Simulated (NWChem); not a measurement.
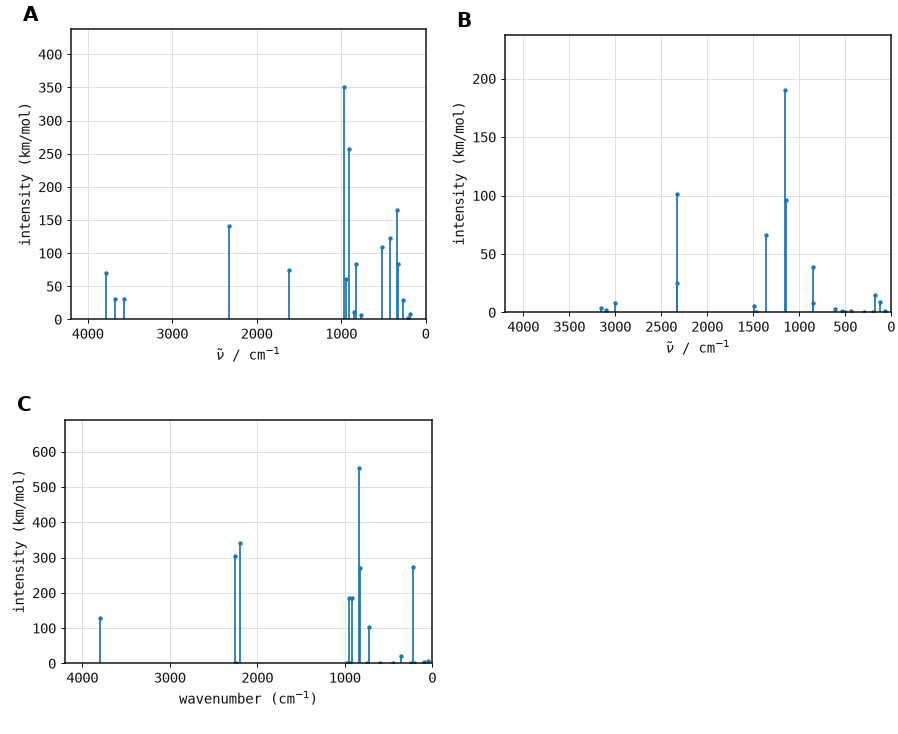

Unscaled harmonic wavenumbers and double-harmonic intensities, B3LYP/6-31G(d) (dispersion D3(BJ)), NWChem 7.3.0, at a geometry relaxed at this level, isolated molecule. Modes within 2 cm⁻¹ of each other count as one line, with their intensities summed.

### Which panel belongs to which molecule?
1. SiNH₄OCl, SMILES N[Si@@H](O)Cl
2. C₃H₃BN₂, SMILES CB(C#N)C#N
3. Si₂H₆O₂, SMILES O[SiH2][SiH2]O

A: 1 (most intense lines at 964.9, 904.9 and 336.9 cm⁻¹)
B: 2 (most intense lines at 1156.7, 2328.8 and 1147.0 cm⁻¹)
C: 3 (most intense lines at 833.7, 2201.2 and 2249.5 cm⁻¹)

Limits of at least one run: double-zeta basis; one conformer of a flexible molecule.

Timing: 3 timed runs behind this (inputs of 8 to 10 atoms) needed 3.3 to 8 min of wall time each, on one thread of various Intel Xeon processors. The hosts were shared, so the times are rough.
